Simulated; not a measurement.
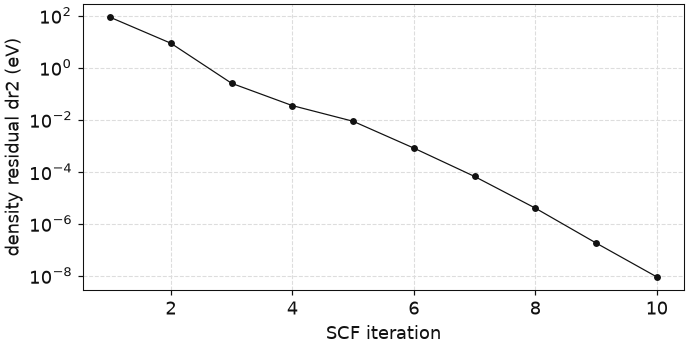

The plot shows the SCF iterations of a calculation: density residual dr2. The starting density is a sum of atomic densities corrected by a trained network.

YPt3 (4 atoms in the cell, total charge +6), run with an electronic-structure code.

```
crystal:
  lattice:
    - [4.0761012994, 0.0, 0.0]
    - [0.0, 4.0761012994, 0.0]
    - [0.0, 0.0, 4.0761012994]
  atoms:
    - { symbol: "Y", position: [0.0, 0.0, 0.0] }
    - { symbol: Pt, position: [0.0, 0.5, 0.5] }
    - { symbol: Pt, position: [0.5, 0.5, 0.0] }
    - { symbol: Pt, position: [0.5, 0.0, 0.5] }
basis:
  ecutwfc: 500
  ecutrho_ratio: 4
kpoints:
  mp_grid: { grid: [8, 8, 8] }
hamiltonian:
  xc: r2scan
scf:
  occupations: { method: gaussian, width: 0.05 }
  max_iter: 75
output:
  forces: true
  stress: true
total_charge: 6
```

Command:
```bash
dft run input.yaml --threads 4 --pin off --max-ram 9216MiB --backend cpu --events-out ev --progress --plain --runs-dir out
```

**Did the calculation converge?**

Converged, in 10 iterations. The residual falls at every step. From the first spectrum the program read the system as a metal and chose the Kerker preconditioner.

**Read the residual at the first and at the last step drawn.**

It starts near 90 and ends near 9 × 10⁻⁹ eV.

**Is anything amiss with this input?**

The input holds a fault (a charge that the system can't hold). The SCF closed all the same, which doesn't make the results meaningful for the real system.

The run behind this (4 atoms in its input) took 4.2 s of wall time on 4 threads of Arm Neoverse V1, with a peak memory of 0.53 GiB. The host was shared, and the program was a development build.
